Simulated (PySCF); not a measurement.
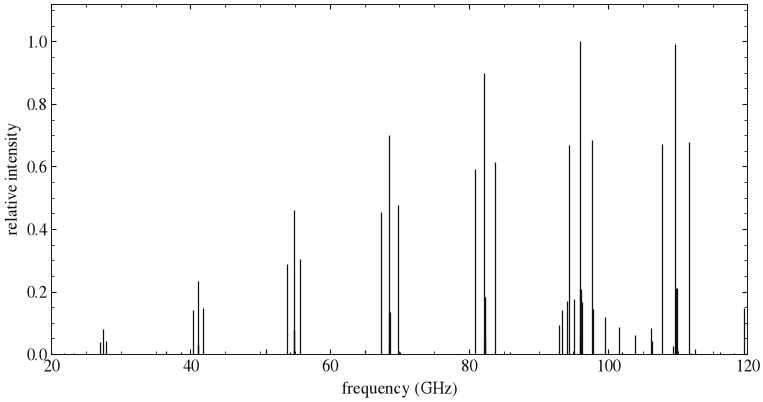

Simulated rotational absorption lines between 20 and 120 GHz at 12 K: rigid rotor with the equilibrium constants and dipole of one optimised conformer (PBE0-D3(BJ)/def2-SVP, PySCF 2.14.0), commonest isotopes; no centrifugal distortion, hyperfine structure, internal rotation or nuclear-spin weights; lines within 1 MHz of each other are summed.

> Which molecule gives this spectrum?
A. C₂H₅NO (acetaldoxime), SMILES C/C=N\O
B. C₄H₈, SMILES C/C=C\C
C. SiPH₃, SMILES [SiH2]=P

Option C. Rotational constants A, B, C = 99.58, 7.093, 6.621 GHz, |μa|, |μb|, |μc| = 1.56, 0.62, 0.00 D.

Known limits of this run: coarse grid, loose stop and no frequency check, small forces are noise and the end may be a saddle.

Timing: 3 timed runs behind this (PBE0-D3(BJ)/def2-SVP geometry optimisation; inputs of 5 to 12 atoms) took 2.1 to 9.7 s of wall time each, on one thread (processor not recorded).
